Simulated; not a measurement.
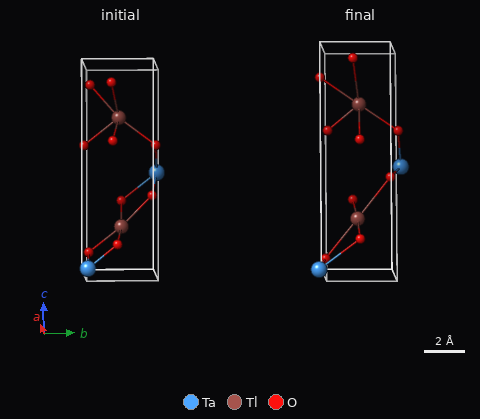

The structure of crystalline TaTlO4 (a generated structure, set up in P1) (coarse preliminary run) before (left) and after (right) a relaxation, at one scale.

Style: ball-and-stick. Shown: the cell of the calculation, from a free direction.

All numbers below come from DFT PBE, scalar-relativistic, plane waves, PAW.

Input
```yaml
crystal:
  lattice:
    - [3.5486707922, -0.0045299666, 0.0197634197]
    - [-0.0045299666, 3.6639581612, -0.011132178]
    - [0.059102339, -0.0332906838, 10.8679723406]
  atoms:
    - { symbol: Ta, position: [-0.0347609669, 0.0840223469, 0.0065884271] }
    - { symbol: Ta, position: [0.0137472477, -0.0212796788, 0.511913809] }
    - { symbol: Tl, position: [0.4999829196, 0.519547178, 0.2306083544] }
    - { symbol: Tl, position: [0.5029331174, 0.4844630427, 0.7470171148] }
    - { symbol: O, position: [0.5600315126, 0.0690578767, 0.1061279502] }
    - { symbol: O, position: [0.5114610415, -0.0007528055, 0.615843922] }
    - { symbol: O, position: [0.0210791391, 0.4865985644, 0.3795025266] }
    - { symbol: O, position: [-0.0170399065, 0.4149459475, 0.8889319931] }
    - { symbol: O, position: [0.4519091421, -0.0559622341, 0.3802914666] }
    - { symbol: O, position: [0.5676523771, 0.0890454844, 0.8999081413] }
    - { symbol: O, position: [-0.0408748268, 0.4971209459, 0.1203595733] }
    - { symbol: O, position: [-0.0361207971, 0.4331933318, 0.6129067218] }
basis:
  ecutwfc: 420
kpoints:
  mp_grid: { grid: [6, 6, 2] }
hamiltonian:
  xc: pbe
scf:
  occupations: { method: gaussian, width: 0.2 }
  lower_state_search: "off"
output:
  forces: true
  stress: true
  eigenvalues: true
relax:
  adjacent_minimum: "off"
  f_tol: 0.025
  max_steps: 60
  cell: { stress_tol: 0.25 }
```

Launched with:
```bash
dft run input.yaml --threads 1 --pin off --max-ram 2048MiB --backend cpu --events-out ev --progress --plain --runs-dir out
```

Describe what moved and what it gained.

The run was cut off at its time limit before the relaxation converged, so the last structure is only a point on the way. After 7 geometry steps the energy has fallen by 568 meV per atom. The largest force component goes from 7.4 to 0.32 eV/Å. Pressure: 21.54 GPa at the start and 0.69 GPa at the end. O12 moves most relative to the cell: 0.65 Å along [0 3 −1]. By element the largest moves are O 0.65 Å, Ta 0.45 Å, Tl 0.25 Å. The drawn cell changes as follows: a 3.549 → 3.517 Å (−0.9 %), b 3.664 → 3.600 Å (−1.8 %), c 10.868 → 11.716 Å (+7.8 %), α 90.3° → 91.2°, β 89.4° → 88.3°, γ 90.1° → 90.5°; the volume changes by +4.9 %. Some distances before and after: Ta1–O8 2.759 → 1.946 Å, Ta1–O11 1.949 → 2.620 Å, Tl4–O10 2.772 → 2.102 Å, Ta2–O7 2.300 → 2.968 Å. Bond angles that change, for instance: Ta1–O8–Ta1 106.0° → 130.0°, Ta2–O9–Ta2 101.5° → 124.7°, Ta2–O6–Ta2 114.9° → 94.7°. The space group stays P1 (No. 1). Cost: 6.8 min on 1 thread of Arm Neoverse V1, with other jobs on the host, peak memory 0.54 GiB.
